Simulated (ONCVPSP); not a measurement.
Pseudopotential generation, with input and output: Dy

- system: dysprosium (Dy, Z = 66), core [Kr] 4d10, reference valence 4f10 5s2 5p6 6s2, valence charge 20.
- method: ONCV potential, PBEsol, scalar-relativistic, made with ONCVPSP 4.0.1

**Input**
```
# ATOM AND REFERENCE CONFIGURATION
# atsym  z   nc   nv     iexc    psfile
  Dy 66.00    9    4  -116133      upf
#
#   n    l    f
    1    0    2.00
    2    0    2.00
    2    1    6.00
    3    0    2.00
    3    1    6.00
    3    2   10.00
    4    0    2.00
    4    1    6.00
    4    2   10.00
    4    3   10.00
    5    0    2.00
    5    1    6.00
    6    0    2.00
#
# PSEUDOPOTENTIAL AND OPTIMIZATION
# lmax
    3
#
#   l,   rc,      ep,       ncon, nbas, qcut
    0    2.15    0.00    5    8    5.30
    1    2.40    0.00    4    9    6.60
    2    2.55    0.14    4    7    3.50
    3    0.75    0.00    5   10   20.50
#
# LOCAL POTENTIAL
# lloc, lpopt,  rc(5),   dvloc0
    4    5    0.55    0.00
#
# VANDERBILT-KLEINMAN-BYLANDER PROJECTORs
# l, nproj, debl
    0    2    1.10
    1    2    2.40
    2    2    1.90
    3    1    1.50
#
# MODEL CORE CHARGE
# icmod, fcfact, rcfact
    3    4.50    1.30
#
# LOG DERIVATIVE ANALYSIS
# epsh1, epsh2, depsh
   -3.00    5.00    0.02
#
# OUTPUT GRID
# rlmax, drl
    6.00    0.01
#
# TEST CONFIGURATIONS
# ncnf
    4
# nvcnf
#   n    l    f
    4
    4    3   10.00
    5    0    2.00
    5    1    6.00
    6    0    1.00
#
    4
    4    3   10.00
    5    0    2.00
    5    1    6.00
    6    0    0.00
#
    4
    4    3    9.00
    5    0    2.00
    5    1    6.00
    6    0    0.00
#
    4
    4    3   11.00
    5    0    2.00
    5    1    6.00
    6    0    0.00
#
```

Command:
```bash
oncvpsp.x < Dy.dat > Dy.out
```

**The program's output (extracts)**
```
ONCVPSP  (Optimized Norm-Conservinng Vanderbilt PSeudopotential)
scalar-relativistic version 4.0.1

ONCVPSP  (Optimized Norm-Conservinng Vanderbilt PSeudopotential)
scalar-relativistic version 4.0.1 03/01/2019

While it is not required under the terms of the GNU GPL, it is
suggested that you cite D. R. Hamann, Phys. Rev. B 88, 085117 (2013)
in any publication utilizing these pseudopotentials.

LXC   Exchange
LXC     Perdew, Burke & Ernzerhof SOL (GGA)
LXC   Correlation
LXC     Perdew, Burke & Ernzerhof SOL (GGA)

sratom123: lschfb convergence ERROR n,l,iter=   4   3   4
```

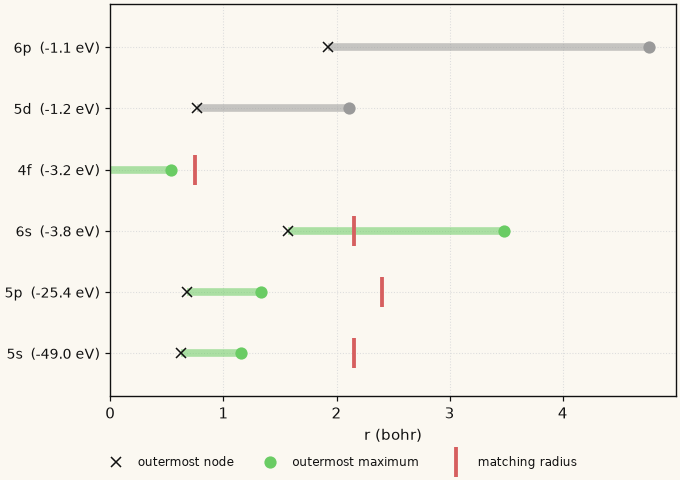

Figure 1. Outer shells of the all-electron reference atom: each bar runs from the outermost node (or the nucleus) to the outermost maximum of u(r); the tick is the radius chosen for the pseudo-wave. Shells without a tick have no pseudo-wave of their own. Levels, nodes and maxima are from ld1.x, scalar-relativistic.

- Radii against the shells: 5s: 2.15 bohr, outside the maximum; 5p: 2.40 bohr, outside the maximum; 6s: 2.15 bohr, between node and maximum; 4f: 0.75 bohr, outside the maximum.

**What the run reported**

```
quantity                      value
 outcome     refused by the program
hardware  1 CPU thread, shared host
```

**Diagnosis**

The generator stopped with the message “sratom123: lschfb convergence ERROR n,l,iter= 4 3 4”. In words: the all-electron bound-state solver failed for one shell.

The ONCVPSP run behind this lasted 0.05 s of wall time on one thread (processor not recorded).
